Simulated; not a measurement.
# CsN: what a guessed cell relaxes into, part 2 of 3

Aim: relax a trial structure of CsN and see where it ends.

DFT PBE, scalar-relativistic, plane waves, PAW.

**4. Final relaxation**

File input.yaml:

```yaml
crystal:
  lattice:
    - [0.0, 3.03843476, 3.03843476]
    - [3.03843476, 0.0, 3.03843476]
    - [3.03843476, 3.03843476, 0.0]
  atoms:
    - { symbol: Cs, position: [0.0, 0.0, 0.0] }
    - { symbol: "N", position: [0.5, 0.5, 0.5], spin: 1.99 }
basis:
  ecutwfc: 420
kpoints:
  mp_grid: { grid: [16, 16, 16] }
hamiltonian:
  xc: pbe
scf:
  occupations: { method: gaussian, width: 0.1 }
output:
  forces: true
  stress: true
  eigenvalues: true
  populations: true
magnetization:
  spin_polarized: true
relax:
  adjacent_minimum: "off"
  f_tol: 0.01
  max_steps: 80
  cell: { stress_tol: 0.05 }
```

Launch:

```console
$ dft run input.yaml --threads 1 --pin off --max-ram 2048MiB --backend cpu --events-out ev --progress --plain --runs-dir out
```

The log of the run:

```text
Warning: RAYON_NUM_THREADS=1 ignored (pool sized by the plan → 1); use --threads N
Engine: dft, aarch64-unknown-linux-gnu
Pseudopotentials: kind: paw
Pseudopotential: Cs, paw, valence charge 9, recommended cutoff 420 eV (normal), Cs.paw
Pseudopotential: N, paw, valence charge 5, recommended cutoff 420 eV (normal), N.paw
Functional definition: PBE
  parameter kappa = 0.804
  parameter beta = 0.06672455060314922
  exchange = pbe_x(kappa = kappa, mu = beta*pi^2/3)
  correlation = pbe_c(beta = beta)
Crystal: 2 atoms, lattice volume = 56.102 Å³
Basis set: ecut = 420 eV, 1067 PW (Γ), exchange–correlation on 60×60×60 points (8 copies of the dense FFT grid, shifted against one another)
Bands: 12, of which v1, the nominal top of the filled ones, is band 7 counted from 1 (6 counted from 0)
Symmetry: 48 space group operations
Space group: Fm-3m (ITA 225), of the structure as read, at distance tolerance 3.8e-5 Å
Magnetic group: BNS 225.116 (UNI 1618), of the structure as read, at distance tolerance 3.8e-5 Å
k-points: 145 of 4096
Non-local potential: Cs, projectors of the file, l = 0: 3, l = 1: 2, l = 2: 2, l = 3: 2
Non-local potential: N, projectors of the file, l = 0: 2, l = 1: 2, l = 2: 1
PAW form: soft (Blöchl's): semilocal exchange-correlation on the pseudo side does not see the compensation charge
PAW one-centre angular grid: Cs, 194 points (default); XC on 64 Gauss nodes
PAW one-centre angular grid: N, 110 points (default); XC on 64 Gauss nodes
Initial density: superposition of atomic densities (chi_scale 0.1, normalization cell, long waves kept (reshape's long-wave potential 0.00 eV rms))
Starting moments: Σ|m| = 1.99 μB on 1 of 2 sites
Initial wavefunctions: pseudopotential atomic-orbital guess
Functional: x = pbe(κ = 0.804, μ = 0.2195149727645171), c = pbe(β = 0.06672455060314922)
SCF iter   1: F=—  HF=-6052.040898 eV  |F-HF|=—  |Δ(HF+E_count)|=         —  Δρ=2.05e-2 (↑2.05e-2 ↓1.29e-2)  dr2=7.43e-1  dr2_m=9.15e-3  M=2.000 μB ∫|m|=2.020 μB  β_m=0.30  ethr=3.10e-3  ⟨swp⟩=6.6  Hψ=23283  notcnv=0
preconditioner: auto → Kerker (q_TF=auto, 2.165 Å⁻¹)  [metal: Δε(μ)=0.015 eV  Ē_g=11.500 eV  σ=0.100 eV  W_gap=0.08  n_scr=14 (ndim 8)  ℏωp=17.2 eV  f_vac=0.000  D(μ)=2.19/eV (n_scr^D=14)]
spin=Collinear: Kerker preconditioning applied to the charge; magnetization (m = ρ↑ − ρ↓) channel mixes plain (no charge-response kernel on spin).
SCF iter   2: F=—  HF=-6051.909259 eV  |F-HF|=—  |Δ(HF+E_count)|=   1.32e-1  Δρ=1.08e-2 (↑1.08e-2 ↓7.40e-3)  dr2=2.54e-1  dr2_m=2.57e-3  M=2.000 μB ∫|m|=2.020 μB  β_m=0.30  ethr=3.10e-3  ⟨swp⟩=2.0  Hψ=6804  notcnv=0  defer=76
SCF iter   3: F=—  HF=-6051.867432 eV  |F-HF|=—  |Δ(HF+E_count)|=   4.18e-2  Δρ=4.91e-3 (↑4.91e-3 ↓2.13e-3)  dr2=3.55e-2  dr2_m=2.23e-3  M=2.000 μB ∫|m|=2.019 μB  β_m=0.30  ethr=1.81e-3  ⟨swp⟩=2.1  Hψ=5349  notcnv=0  defer=121
SCF iter   4: F=—  HF=-6051.874727 eV  |F-HF|=—  |Δ(HF+E_count)|=   7.29e-3  Δρ=3.20e-3 (↑2.82e-3 ↓3.20e-3)  dr2=1.23e-2  dr2_m=6.76e-4  M=2.000 μB ∫|m|=2.017 μB  β_m=0.30  ethr=2.53e-4  ⟨swp⟩=2.0  Hψ=8715  notcnv=0  defer=137
SCF iter   5: F=—  HF=-6051.873551 eV  |F-HF|=—  |Δ(HF+E_count)|=   1.18e-3  Δρ=1.66e-3 (↑9.24e-4 ↓1.66e-3)  dr2=1.24e-3  dr2_m=5.47e-4  M=2.000 μB ∫|m|=2.018 μB  β_m=1.00  ethr=8.78e-5  ⟨swp⟩=2.0  Hψ=4648  notcnv=0  defer=137
SCF iter   6: F=—  HF=-6051.876527 eV  |F-HF|=—  |Δ(HF+E_count)|=   2.98e-3  Δρ=2.55e-4 (↑2.55e-4 ↓2.41e-4)  dr2=6.69e-5  dr2_m=7.74e-6  M=2.000 μB ∫|m|=2.018 μB  β_m=1.00  ethr=8.86e-6  ⟨swp⟩=2.0  Hψ=6228  notcnv=0  defer=137
SCF iter   7: F=—  HF=-6051.876792 eV  |F-HF|=—  |Δ(HF+E_count)|=   2.65e-4  Δρ=1.81e-4 (↑1.81e-4 ↓1.54e-4)  dr2=4.22e-5  dr2_m=5.06e-7  M=2.000 μB ∫|m|=2.018 μB  β_m=1.00  ethr=4.78e-7  ⟨swp⟩=2.6  Hψ=5158  notcnv=0  defer=137
SCF iter   8: F=—  HF=-6051.876990 eV  |F-HF|=—  |Δ(HF+E_count)|=   1.98e-4  Δρ=5.91e-5 (↑5.91e-5 ↓4.22e-5)  dr2=2.83e-6  dr2_m=9.75e-8  M=2.000 μB ∫|m|=2.018 μB  β_m=0.30  ethr=3.01e-7  ⟨swp⟩=2.0  Hψ=5425  notcnv=0  defer=137
Mixer restart at iter 8: flushing history
spin-set hold released at iteration 8 (settled: charge residual and site-moment steps within their bounds): the magnetisation degrees of freedom join the quasi-Newton model from the next iteration; the mixer history was flushed
SCF iter   9: F=—  HF=-6051.877077 eV  |F-HF|=—  |Δ(HF+E_count)|=   8.61e-5  Δρ=3.62e-5 (↑3.62e-5 ↓2.72e-5)  dr2=8.27e-7  dr2_m=4.90e-8  M=2.000 μB ∫|m|=2.018 μB  β_m=0.65  ethr=2.02e-8  ⟨swp⟩=2.1  Hψ=5149  notcnv=0  defer=137
SCF iter  10: F=—  HF=-6051.877163 eV  |F-HF|=—  |Δ(HF+E_count)|=   8.66e-5  Δρ=9.51e-6 (↑9.51e-6 ↓6.05e-6)  dr2=8.54e-8  dr2_m=1.33e-8  M=2.000 μB ∫|m|=2.018 μB  β_m=0.64  ethr=5.90e-9  ⟨swp⟩=2.0  Hψ=5444  notcnv=0  defer=137
SCF iter  11: F=-6051.877161 eV  HF=-6051.877161 eV  |F-HF|=2.26e-8  |Δ(HF+E_count)|=   2.65e-6  Δρ=3.53e-6 (↑3.53e-6 ↓3.48e-6)  dr2=1.55e-8  dr2_m=2.22e-9  M=2.000 μB ∫|m|=2.018 μB  ethr=6.10e-10  ⟨swp⟩=6.0  Hψ=16277  notcnv=0
SCF 1 converged in 11 iterations: F = -6051.877161 eV  dr2 = 1.55e-8
relax step   1: F+E_penalty+E_count = -6051.87716053 eV  Δ(F+E_penalty+E_count) = +0.000e0 eV  max|allowed force component| = 2.373e-29 eV/Å  Δτ_max = 0.0000 Å  P = +2.406 GPa  Ω = 56.102 Å³  (11 SCF iters, dr2 threshold 1.00e-7 eV, accepted)
Crystal: 2 atoms, lattice volume = 62.689 Å³
Basis set: ecut = 420 eV, 1243 PW (Γ), exchange–correlation on 60×60×60 points (8 copies of the dense FFT grid, shifted against one another)
Initial density: handed on by an earlier stage of this run
Starting moments: Σ|m| = 1.99 μB on 1 of 2 sites; this step starts from the density that it was given
Initial wavefunctions: those handed on with the density
iter 1 solved again at ethr=1.01e-5 eV; its pass at ethr=3.10e-3 eV (dr2=1.42e-3 eV) is discarded
SCF iter   1: F=—  HF=-6051.915118 eV  |F-HF|=—  |Δ(HF+E_count)|=         —  Δρ=1.43e-3 (↑9.77e-4 ↓1.43e-3)  dr2=1.55e-3  dr2_m=4.53e-4  M=2.000 μB ∫|m|=2.024 μB  β_m=0.30  ethr=1.01e-5  ⟨swp⟩=2.1  Hψ=30048  notcnv=0
preconditioner: auto → Kerker (q_TF=auto, 2.125 Å⁻¹)  [metal: Δε(μ)=0.004 eV  Ē_g=11.381 eV  σ=0.100 eV  W_gap=0.02  n_scr=14 (ndim 8)  ℏωp=16.2 eV  f_vac=0.035  D(μ)=2.85/eV (n_scr^D=26)]
spin=Collinear: Kerker preconditioning applied to the charge; magnetization (m = ρ↑ − ρ↓) channel mixes plain (no charge-response kernel on spin).
SCF iter   2: F=—  HF=-6051.915633 eV  |F-HF|=—  |Δ(HF+E_count)|=   5.15e-4  Δρ=1.02e-3 (↑6.50e-4 ↓1.02e-3)  dr2=7.70e-4  dr2_m=2.36e-4  M=2.000 μB ∫|m|=2.024 μB  β_m=0.63  ethr=1.01e-5  ⟨swp⟩=1.3  Hψ=3572  notcnv=0
SCF iter   3: F=—  HF=-6051.916664 eV  |F-HF|=—  |Δ(HF+E_count)|=   1.03e-3  Δρ=1.70e-4 (↑1.17e-4 ↓1.70e-4)  dr2=6.52e-5  dr2_m=2.82e-6  M=2.000 μB ∫|m|=2.025 μB  β_m=0.74  ethr=5.50e-6  ⟨swp⟩=2.1  Hψ=5731  notcnv=0
SCF iter   4: F=—  HF=-6051.916833 eV  |F-HF|=—  |Δ(HF+E_count)|=   1.69e-4  Δρ=5.99e-5 (↑5.66e-5 ↓5.99e-5)  dr2=1.29e-5  dr2_m=3.08e-7  M=2.000 μB ∫|m|=2.026 μB  β_m=0.87  ethr=4.65e-7  ⟨swp⟩=2.1  Hψ=5254  notcnv=0
SCF iter   5: F=—  HF=-6051.916875 eV  |F-HF|=—  |Δ(HF+E_count)|=   4.21e-5  Δρ=1.49e-5 (↑1.49e-5 ↓9.00e-6)  dr2=4.04e-7  dr2_m=2.13e-8  M=2.000 μB ∫|m|=2.026 μB  β_m=0.94  ethr=9.21e-8  ⟨swp⟩=2.0  Hψ=5339  notcnv=0
iter 6 did not close the SCF: its close was put off until two iterations running show no level that it waits for move by more than its bar (scf_convergence_deferred on its scf_iter line)
SCF iter   6: F=-6051.916875 eV  HF=-6051.916875 eV  |F-HF|=2.35e-8  |Δ(HF+E_count)|=   2.41e-7  Δρ=3.68e-6 (↑3.68e-6 ↓3.39e-6)  dr2=3.14e-8  dr2_m=5.01e-10  M=2.000 μB ∫|m|=2.026 μB  β_m=0.97  ethr=1.43e-9  ⟨swp⟩=6.1  Hψ=18159  notcnv=0
iter 7 did not close the SCF: its close was put off until two iterations running show no level that it waits for move by more than its bar (scf_convergence_deferred on its scf_iter line)
SCF iter   7: F=-6051.916875 eV  HF=-6051.916875 eV  |F-HF|=2.17e-9  |Δ(HF+E_count)|=   3.29e-8  Δρ=8.34e-7 (↑8.34e-7 ↓8.06e-7)  dr2=1.83e-9  dr2_m=8.88e-12  M=2.000 μB ∫|m|=2.026 μB  β_m=0.98  ethr=2.24e-10  ⟨swp⟩=2.0  Hψ=10663  notcnv=0
SCF iter   8: F=-6051.916875 eV  HF=-6051.916875 eV  |F-HF|=3.00e-11  |Δ(HF+E_count)|=   2.70e-9  Δρ=1.29e-7 (↑1.29e-7 ↓6.99e-8)  dr2=1.33e-11  dr2_m=1.92e-12  M=2.000 μB ∫|m|=2.026 μB  ethr=1.31e-11  ⟨swp⟩=1.4  Hψ=10039  notcnv=0
SCF 2 converged in 8 iterations: F = -6051.916875 eV  dr2 = 1.33e-11
relax step   2: F+E_penalty+E_count = -6051.91687539 eV  Δ(F+E_penalty+E_count) = -3.971e-2 eV  max|allowed force component| = 2.797e-29 eV/Å  Δτ_max = 0.0000 Å  P = +0.029 GPa  Ω = 62.689 Å³  energy of the carried Pulay correction = -6.291e-3 eV  (8 SCF iters, dr2 threshold 2.00e-7 eV, accepted)
Initial wavefunctions: pseudopotential atomic-orbital guess (no wavefunctions were taken with the density)
iter 1 solved again at ethr=4.83e-6 eV; its pass at ethr=3.10e-3 eV (dr2=6.76e-4 eV) is discarded
SCF iter   1: F=—  HF=-6051.927662 eV  |F-HF|=—  |Δ(HF+E_count)|=         —  Δρ=3.56e-4 (↑3.56e-4 ↓8.15e-5)  dr2=2.40e-5  dr2_m=1.13e-5  M=2.000 μB ∫|m|=2.026 μB  β_m=0.30  ethr=4.83e-6  ⟨swp⟩=2.2  Hψ=31026  notcnv=0
preconditioner: auto → Kerker (q_TF=auto, 2.125 Å⁻¹)  [metal: Δε(μ)=0.004 eV  Ē_g=11.365 eV  σ=0.100 eV  W_gap=0.02  n_scr=14 (ndim 8)  ℏωp=16.2 eV  f_vac=0.025  D(μ)=2.86/eV (n_scr^D=26)]
spin=Collinear: Kerker preconditioning applied to the charge; magnetization (m = ρ↑ − ρ↓) channel mixes plain (no charge-response kernel on spin).
SCF iter   2: F=—  HF=-6051.927707 eV  |F-HF|=—  |Δ(HF+E_count)|=   4.48e-5  Δρ=2.39e-4 (↑2.39e-4 ↓5.13e-5)  dr2=7.18e-6  dr2_m=5.30e-6  M=2.000 μB ∫|m|=2.026 μB  β_m=0.53  ethr=1.72e-7  ⟨swp⟩=2.0  Hψ=4858  notcnv=0
SCF iter   3: F=—  HF=-6051.927755 eV  |F-HF|=—  |Δ(HF+E_count)|=   4.82e-5  Δρ=5.36e-5 (↑5.36e-5 ↓1.48e-5)  dr2=4.60e-7  dr2_m=2.42e-7  M=2.000 μB ∫|m|=2.026 μB  β_m=0.66  ethr=5.13e-8  ⟨swp⟩=2.1  Hψ=5256  notcnv=0
SCF iter   4: F=—  HF=-6051.927758 eV  |F-HF|=—  |Δ(HF+E_count)|=   3.18e-6  Δρ=1.65e-6 (↑1.65e-6 ↓1.62e-6)  dr2=4.06e-9  dr2_m=2.41e-10  M=2.000 μB ∫|m|=2.026 μB  β_m=0.83  ethr=3.29e-9  ⟨swp⟩=2.1  Hψ=5270  notcnv=0
SCF iter   5: F=—  HF=-6051.927758 eV  |F-HF|=—  |Δ(HF+E_count)|=   6.24e-9  Δρ=3.46e-7 (↑3.28e-7 ↓3.46e-7)  dr2=1.02e-10  dr2_m=2.01e-11  M=2.000 μB ∫|m|=2.026 μB  β_m=0.91  ethr=2.90e-11  ⟨swp⟩=2.1  Hψ=5325  notcnv=0
SCF iter   6: F=-6051.927758 eV  HF=-6051.927758 eV  |F-HF|=1.82e-12  |Δ(HF+E_count)|=   1.28e-7  Δρ=4.67e-8 (↑4.67e-8 ↓4.57e-8)  dr2=6.67e-12  dr2_m=1.60e-13  M=2.000 μB ∫|m|=2.026 μB  ethr=1.00e-12  ⟨swp⟩=5.4  Hψ=13391  notcnv=0
SCF 3 converged in 6 iterations: F = -6051.927758 eV  dr2 = 6.67e-12
relax step   3: F+E_penalty+E_count = -6051.92775808 eV  Δ(F+E_penalty+E_count) = -1.088e-2 eV  max|allowed force component| = 2.025e-29 eV/Å  Δτ_max = 0.0000 Å  P = +0.269 GPa  Ω = 62.689 Å³  stress off target by 2.69e-1 GPa  SCF on the basis re-selected at this cell (its energy is not comparable with the rows above)  (6 SCF iters)
[... 10 lines left out ...]
relax step   4: F+E_penalty+E_count = -6051.92784770 eV  Δ(F+E_penalty+E_count) = -8.962e-5 eV  max|allowed force component| = 3.911e-30 eV/Å  Δτ_max = 0.0000 Å  P = +0.072 GPa  Ω = 63.527 Å³  energy of the carried Pulay correction = -7.962e-4 eV  (4 SCF iters, dr2 threshold 1.81e-7 eV, accepted)
[... 9 lines left out ...]
relax step   5: F+E_penalty+E_count = -6051.92761648 eV  Δ(F+E_penalty+E_count) = +2.312e-4 eV  max|allowed force component| = 1.354e-29 eV/Å  Δτ_max = 0.0000 Å  P = +0.004 GPa  Ω = 63.830 Å³  energy of the carried Pulay correction = -1.099e-3 eV  (4 SCF iters, dr2 threshold 1.28e-8 eV, accepted)
iter 1 solved again at ethr=3.83e-6 eV; its pass at ethr=3.10e-3 eV (dr2=5.36e-4 eV) is discarded
SCF iter   1: F=—  HF=-6051.928739 eV  |F-HF|=—  |Δ(HF+E_count)|=         —  Δρ=4.33e-5 (↑4.33e-5 ↓1.11e-5)  dr2=3.44e-7  dr2_m=1.57e-7  M=2.000 μB ∫|m|=2.027 μB  β_m=0.30  ethr=3.83e-6  ⟨swp⟩=2.3  Hψ=31377  notcnv=0
eigensolver tolerance schedule: the retry pair's looser diagonalisation over-reported the residual by 1559.50 of it (diagonalisation noise at an unbounded share of the residual, at the tolerance the schedule requests for it); recorded, not acted on — ethr = c·dr2/N_el stays at c = 1.0e-1
preconditioner: auto → Kerker (q_TF=auto, 2.119 Å⁻¹)  [metal: Δε(μ)=0.000 eV  Ē_g=11.326 eV  σ=0.100 eV  W_gap=0.00  n_scr=14 (ndim 8)  ℏωp=16.1 eV  f_vac=0.028  D(μ)=2.95/eV (n_scr^D=26)]
spin=Collinear: Kerker preconditioning applied to the charge; magnetization (m = ρ↑ − ρ↓) channel mixes plain (no charge-response kernel on spin).
SCF iter   2: F=—  HF=-6051.928740 eV  |F-HF|=—  |Δ(HF+E_count)|=   8.29e-7  Δρ=2.90e-5 (↑2.90e-5 ↓7.13e-6)  dr2=1.06e-7  dr2_m=7.42e-8  M=2.000 μB ∫|m|=2.027 μB  β_m=0.51  ethr=2.45e-9  ⟨swp⟩=2.4  Hψ=5671  notcnv=0
SCF iter   3: F=—  HF=-6051.928741 eV  |F-HF|=—  |Δ(HF+E_count)|=   6.43e-7  Δρ=8.69e-6 (↑8.69e-6 ↓2.50e-6)  dr2=1.22e-8  dr2_m=6.17e-9  M=2.000 μB ∫|m|=2.027 μB  β_m=0.60  ethr=7.54e-10  ⟨swp⟩=2.0  Hψ=5192  notcnv=0
SCF iter   4: F=—  HF=-6051.928741 eV  |F-HF|=—  |Δ(HF+E_count)|=   7.04e-8  Δρ=5.08e-7 (↑4.44e-7 ↓5.08e-7)  dr2=8.52e-10  dr2_m=2.18e-11  M=2.000 μB ∫|m|=2.027 μB  β_m=0.80  ethr=8.70e-11  ⟨swp⟩=2.1  Hψ=5280  notcnv=0
SCF iter   5: F=—  HF=-6051.928741 eV  |F-HF|=—  |Δ(HF+E_count)|=   3.93e-9  Δρ=1.45e-7 (↑1.31e-7 ↓1.45e-7)  dr2=5.92e-11  dr2_m=1.71e-12  M=2.000 μB ∫|m|=2.027 μB  β_m=0.90  ethr=6.09e-12  ⟨swp⟩=2.0  Hψ=5298  notcnv=0
SCF iter   6: F=-6051.928741 eV  HF=-6051.928741 eV  |F-HF|=3.64e-12  |Δ(HF+E_count)|=  1.85e-10  Δρ=3.55e-8 (↑3.49e-8 ↓3.55e-8)  dr2=1.69e-12  dr2_m=1.62e-13  M=2.000 μB ∫|m|=2.027 μB  ethr=1.00e-12  ⟨swp⟩=5.7  Hψ=13465  notcnv=0
SCF 6 converged in 6 iterations: F = -6051.928741 eV  dr2 = 1.69e-12
relax step   6: F+E_penalty+E_count = -6051.92874083 eV  Δ(F+E_penalty+E_count) = -1.124e-3 eV  max|allowed force component| = 1.453e-29 eV/Å  Δτ_max = 0.0000 Å  P = +0.013 GPa  Ω = 63.830 Å³  stress off target by 1.28e-2 GPa  SCF on the basis re-selected at this cell (its energy is not comparable with the rows above)  (6 SCF iters)
basis re-selected at this cell: Δ(F+E_penalty+E_count) = -1.124e-3 eV, ΔP = +0.009 GPa vs the last step (what re-selecting the basis moved, of the pressure what is left beyond the Pulay correction that the steps carried, after the strain that the cell walked since its last selection, with what the two solves' SCF thresholds leave and, on support functions, any second-order correction that the steps lacked; it is no measure of the basis error at this ecutwfc). This SCF's stress stands 1.28e-2 GPa from its target on what of the cell is left free (relax.cell.stress_tol is 5.00e-2 GPa) and its largest allowed force component is 1.45e-29 eV/Å (relax.f_tol is 1.00e-2 eV/Å): within both
SCF converged after 6 iterations
Magnetization: 2.0000 μB (8.0000 up, 6.0000 down)
Absolute magnetization: 2.0267 μB (∫|ρ↑−ρ↓|, with the PAW one-centre terms)
Spin contamination: 0.0240 ħ² per cell (⟨S²⟩ above its minimum at these occupations)
Per-site moments (μB) at R_I (Å): [(0.06488071703548647, 1.3084430587810445), (1.852632979735388, 1.3084430587810445)]
Free energy (F): -6051.928741 eV
Harris-Foulkes:  -6051.928741 eV  (|F-HF|=3.64e-12)
Internal energy: -6051.914014 eV  (E = F + TS)
E sigma→0 (E₀):  -6051.921377 eV
Entropy (-TS):   -0.014727 eV (-7.363 meV/atom)
Fermi energy:    4.643268 eV
--- Per-component energies (eV) ---
  E_band       = -57.324641
  E_kinetic    = 265.647198
  E_local      = -452.098968  (includes V_loc(G=0)·N_el)
  E_nonlocal   = 77.760071
  E_hartree    = 145.170540
  E_xc         = -232.386036
  E_vxc        = -199.984932  (∫ρ·V_xc dr)
  E_paw        = -5193.139244  (= ΣΔE_a)
  E_vpaw       = -38.989187  (= ΣTr[D̂ρ^β])
  E_aug_tail   = 0.000083  (compensation charges beyond the density's cutoff)
  E_ewald      = -662.867658
  E_smearing   = -0.014727  (= −TS)
  E_closure    = -0.000000  (closes the sum)
  Σ components = -6051.928741   (vs F -6051.928741, Δ=0.00e0)
--- Forces (eV/Å), atoms counted from 1 ---
  atom   1  Cs    -0.00000000     0.00000000     0.00000000
  atom   2  N      0.00000000    -0.00000000     0.00000000
  max |Σ_I F_I| component: 2.75e-29 eV/Å
--- Stress (GPa, compression-positive) ---
        0.012796      -0.000000      -0.000000
       -0.000000       0.012796      -0.000000
       -0.000000      -0.000000       0.012796
  P = ⅓ Tr σ = 0.0128 GPa (0.128 kbar)
--- Band table (eV; the first three rows and the last of 290) ---
  k-point 0 ↑: bands = ["-16.8061", "-8.7088", "-3.2947", "-3.2947", "-3.2947", "2.8249", "2.8249", "2.8249", "7.4352", "9.6086", "9.6086", "9.6086"]
  k-point 1 ↑: bands = ["-16.8021", "-8.7171", "-3.3055", "-3.2965", "-3.2965", "2.7864", "2.8047", "2.8047", "7.5403", "9.5488", "9.6592", "9.6592"]
  k-point 2 ↑: bands = ["-16.7907", "-8.7408", "-3.3360", "-3.3015", "-3.3015", "2.6827", "2.7478", "2.7478", "7.8335", "9.4249", "9.8070", "9.8070"]
  k-point 144 ↓: bands = ["-16.6203", "-6.2601", "-3.8241", "-3.8241", "-3.2239", "4.5263", "5.1951", "5.1951", "9.4593", "9.4593", "11.1949", "13.3771"]
--- Relaxed structure (4 steps of the walk, 4 accepted, 2 SCFs on fresh bases) ---
  F+E_penalty+E_count = -6051.92874083 eV   max|allowed force component| = 1.453e-29 eV/Å   (the final SCF, on the basis selected at the relaxed cell)
  cell:  # Å, volume = 63.8297 Å³
    - [-9.872283323814041e-34, 3.1719831728025327, 3.1719831728025327]
    - [3.1719831728025327, -7.069828685563795e-34, 3.1719831728025327]
    - [3.1719831728025327, 3.1719831728025327, 4.331066227961251e-34]
  atoms:
    - { symbol: Cs, position: [-4.225706318135766e-34, 8.451412636273539e-34, 5.0708475817630665e-34] }
    - { symbol: N, position: [0.49999999999999994, 0.49999999999999994, 0.49999999999999994] }
--- Löwdin populations: 2 sites ---
  site symbol       q [e]    m [muB]
     0     Cs      8.1769    -0.0006
     1      N      5.7159     2.0145
  spilling = 0.007659 (of n_electrons = 14.000000)
```

Wall time 85 s (1 thread of Arm Neoverse V1, shared host); peak memory 0.48 GiB.

Relaxation path:

```
step  energy from step 1 (eV/cell)  largest force component (eV/Å)  pressure (GPa)  volume (Å³)
   1                        0.0000                          0.0000            2.41        56.10
   2                       -0.0397                          0.0000            0.03        62.69
   3                       -0.0506                          0.0000            0.27        62.69
   4                       -0.0507                          0.0000            0.07        63.53
   5                       -0.0505                          0.0000            0.00        63.83
   6                       -0.0516                          0.0000            0.01        63.83
```

Step 1 is the start. Steps 3, 6 each repeat the geometry before them on a plane-wave basis chosen anew, so the energy can jump there without any move.

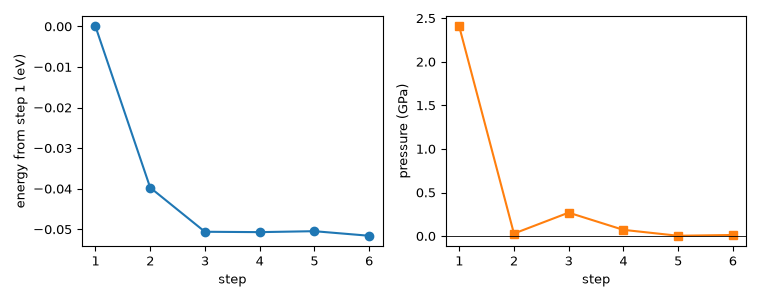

Energy and pressure along the relaxation.

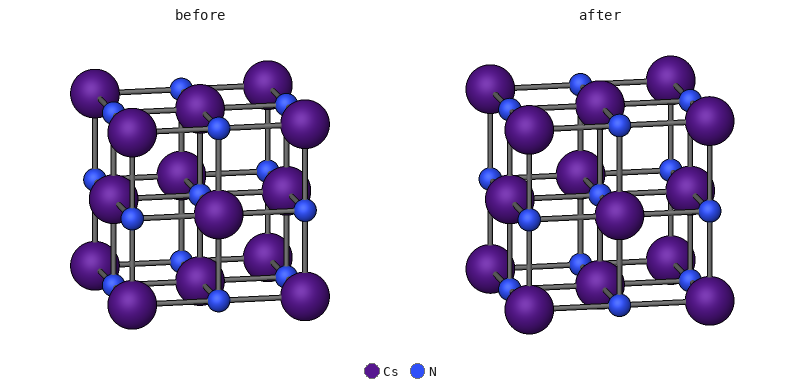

The structure before (left) and after (right) the relaxation, drawn at the same scale.

Lengths and angles in the start's conventional setting:

|  | before | after | change |
| --- | --- | --- | --- |
| a (Å) | 6.077 | 6.344 | +4.4 % |
| b (Å) | 6.077 | 6.344 | +4.4 % |
| c (Å) | 6.077 | 6.344 | +4.4 % |
| volume (Å³/atom) | 28.05 | 31.91 | +13.8 % |
| shortest distance (Å) | 3.038 | 3.172 | +4.4 % |
| space group (0.01 Å) | Fm-3m | Fm-3m | same |

The run keeps the 48 symmetry operations of the start, so it could not have lowered the symmetry.

By site:

```csv
atom,moment in the atom's sphere (μB),Löwdin electrons
Cs1,0.06,8.18
N2,1.85,5.72
```

[end of part 2 of 3]
